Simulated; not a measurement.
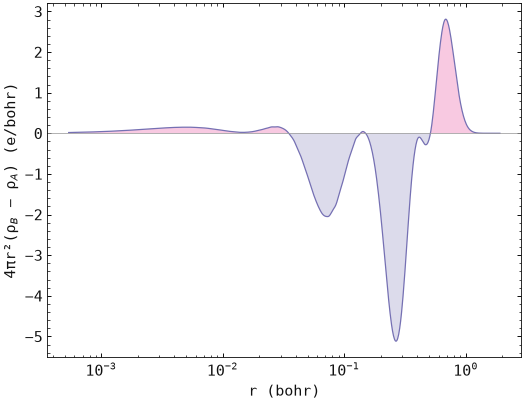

The Np⁷³⁺ ion was computed in two configurations: [Ar] 3d1 4d1 (high spin); [Ar] 3d1 6s1 (high spin). The calculation used the in-house radial solver at this level: scalar-relativistic Kohn-Sham, BLYP, spin-polarised, spherical densities, finite nucleus.

The plot shows the radial density of run B less that of run A; on the logarithmic r axis, areas aren't charges.

**Which run is A and which is B? Where does the charge move?**

A is [Ar] 3d1 4d1 (high spin); B is [Ar] 3d1 6s1 (high spin). B holds 0.77 electrons more than A where the difference is positive (most at r = 0.68 bohr) and 0.77 electrons fewer where it is negative (most at r = 0.27 bohr), with no net change. The energy of B less that of A is 2616 eV.

Time and hardware: of two timed runs behind this, the shorter took 0.19 s of wall time and the longer 0.95 s, on one thread (processor not recorded).
